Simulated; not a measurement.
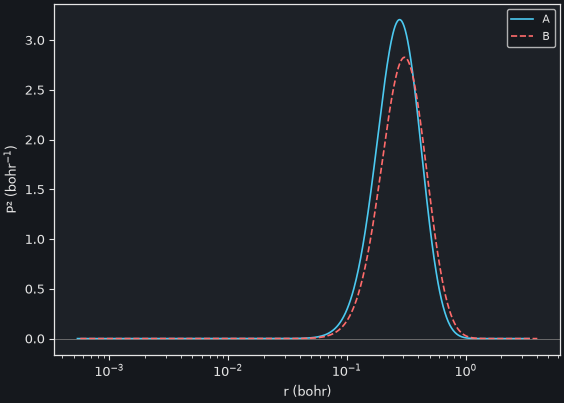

Two nuclei with the same 73 electrons, [Xe] 4f14 5d5 (high spin), were computed: Np²⁰⁺; Ra¹⁵⁺. Theory: scalar-relativistic Kohn-Sham, LDA (Slater exchange, Perdew-Wang correlation), spin-polarised, spherical densities, finite nucleus (computed with the in-house radial solver).

The plot shows P² of the 4f up orbital in both runs (large components where relativistic).

**Assign A and B.**

A is Np²⁰⁺ (⟨r⟩ = 0.343 bohr, eigenvalue −819.1 eV); B is Ra¹⁵⁺ (⟨r⟩ = 0.384 bohr, eigenvalue −545.4 eV). The larger nuclear charge pulls the orbital in.

Of two timed runs behind this, the shorter needed 0.28 s of wall time and the longer 0.29 s, on one thread (processor not recorded).
